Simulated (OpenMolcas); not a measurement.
# C8H9F5O2 (SMILES C=C(C)CCOC(=O)C(F)(F)C(F)(F)F): a first try and a second

Wanted: a single-point energy of C8H9F5O2, SSB-D (no dispersion term)/pcseg-0 (Cholesky decomposition).

The results are computed with OpenMolcas 26.06.

2 further runs of the same task are left out: 2 set aside as unsound or not needed.

### Step 1. Starting point

C8H9F5O2: 24 atoms, total charge 0, spin state singlet. SMILES: `C=C(C)CCOC(=O)C(F)(F)C(F)(F)F`. Geometry: relaxed at GFN2-xTB. This is one conformer, not always the lowest.

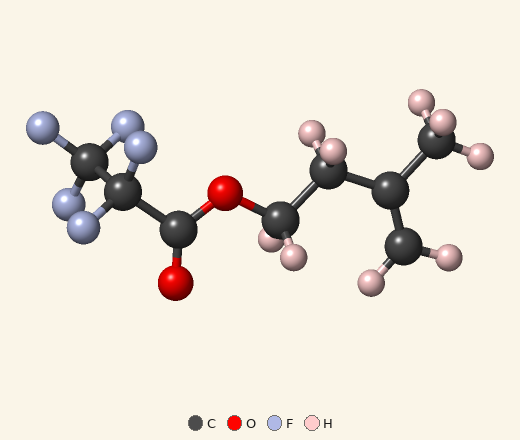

Viewed from a chosen angle; carbon dark grey, oxygen red, fluorine light blue, hydrogen pink.

### Step 2. First attempt

Input file coord.xyz:

```xyz
24

C     -3.036150    -1.309680     0.245600
C     -2.695990    -0.044430     0.065070
C     -3.713040     1.057310     0.042630
C     -1.284610     0.442300    -0.136110
C     -0.227240    -0.648540    -0.144180
O      1.046550    -0.008370    -0.356460
C      2.091010    -0.789100    -0.452520
O      2.133990    -1.979190    -0.381710
C      3.369750     0.087810    -0.643810
F      4.341710    -0.612730    -1.255690
F      3.114250     1.168420    -1.411590
C      3.888340     0.571670     0.736000
F      4.954750     1.354440     0.627810
F      2.939740     1.261890     1.373220
F      4.213940    -0.463820     1.506750
H     -4.066110    -1.590610     0.383780
H     -2.325630    -2.115950     0.264640
H     -3.688070     1.576390    -0.914550
H     -3.496710     1.788490     0.820190
H     -4.713600     0.666200     0.200420
H     -1.038410     1.156420     0.654420
H     -1.228360     0.985410    -1.083380
H     -0.391980    -1.370300    -0.949470
H     -0.188140    -1.184020     0.808930
```

Input file job.inp:

```
* C8H9F5O2 Kohn-Sham DFT
>>> EXPORT MOLCAS_PRINT=2

&GATEWAY
  BASLIB=$CurrDir
  COORD=coord.xyz
  BASIS=pcseg-0
  GROUP=Full

&SEWARD
  LOW

&SCF
  KSDFT=SSBD
  PRORBITALS=1 1
```

The basis set pcseg-0 is read from a file made from the Basis Set Exchange's data (not shown).

On the command line:

```
export MOLCAS_MEM=1
pymolcas job.inp > job.log
```

What it wrote:

```text
--- Start Module: gateway ---

                                              &GATEWAY

                       available to each process: 1.0 MB of memory, 1 thread

---------------------------------------------------------------------------------------------
  Nr.	 Label		Type		Offset		Length	   Atime	  Address
---------------------------------------------------------------------------------------------
  1	FILETABL    	CHAR	-60649616802568	       26929           5	[0xaaaacc47d060]
---------------------------------------------------------------------------------------------
Maximal available memory for Molcas = 973071
 ?mma_allo_?D: error: out-of-memory
 label: dbsc
  available (kB):          973
  required  (kB):         1456

--- Stop Module: gateway /rc=-6 ---

.########################.
.# Non-zero return code #.
.########################.

    Timing: Wall=0.04 User=0.04 System=0.00
```

It took 0.24 s on 1 thread of Arm Neoverse V1, shared host.

### Step 3. Diagnosis

The job broke off with an error.

The log says `?mma_allo_?D: error: out-of-memory`. The fault: too little memory is allowed.

### Step 4. Second attempt

coord.xyz is that of step 2.

Input file job.input:

```
>>> EXPORT MOLCAS_PRINT=2

&GATEWAY
 BasLib=$CurrDir
 Coord=coord.xyz
 Basis=pcseg-0
 Group=Full

&SEWARD
 Low

&SCF
 KSDFT=SSBD
 PrOrbitals=1 2
```

The basis set pcseg-0 is read from a file made from the Basis Set Exchange's data (not shown).

On the command line:

```
export MOLCAS_MEM=2480
pymolcas job.input > job.log
```

What it wrote:

```text
--- Start Module: gateway ---
[...]
--- Stop Module: gateway /rc=_RC_ALL_IS_WELL_ ---
--- Start Module: seward ---
[...]
      Basis functions          153
--- Stop Module: seward /rc=_RC_ALL_IS_WELL_ ---
[...]
--- Start Module: scf ---
[...]
 ###    WARNING:  Find_Functional: Dispersion corrections are                ###
 ###    not implemented!                                                     ###
 ###############################################################################
[...]
       Convergence after  16 Iterations
[...]
::    Total KS-DFT energy                            -963.7394853592
[...]
      Total spin, S                                     0.0000000000
[...]
      Total electronic charge=  118.000000
      Total            charge=   -0.000000
[...]
      Dipole Moment (debye):
      Origin of the operator (angstrom)=    1.6460    0.0516    0.0039
                   X= -3.4944E+00               Y=  8.7557E-01               Z=  2.1569E-01           Total=  3.6089E+00
      Quadrupole Moment (debye*angstrom):
[...]
--- Stop Module: scf /rc=_RC_ALL_IS_WELL_ ---
[...]
```

Run time: 27 s. Hardware: 1 thread of Arm Neoverse V1, shared host.

### Step 5. Outcome

Level: SSB-D (no dispersion term)/pcseg-0 (Cholesky decomposition).

| quantity | value |
| --- | --- |
| total energy | -963.73949 Eh |
| HOMO energy | -6.75 eV |
| LUMO energy | -2.10 eV |
| HOMO–LUMO gap | 4.65 eV |
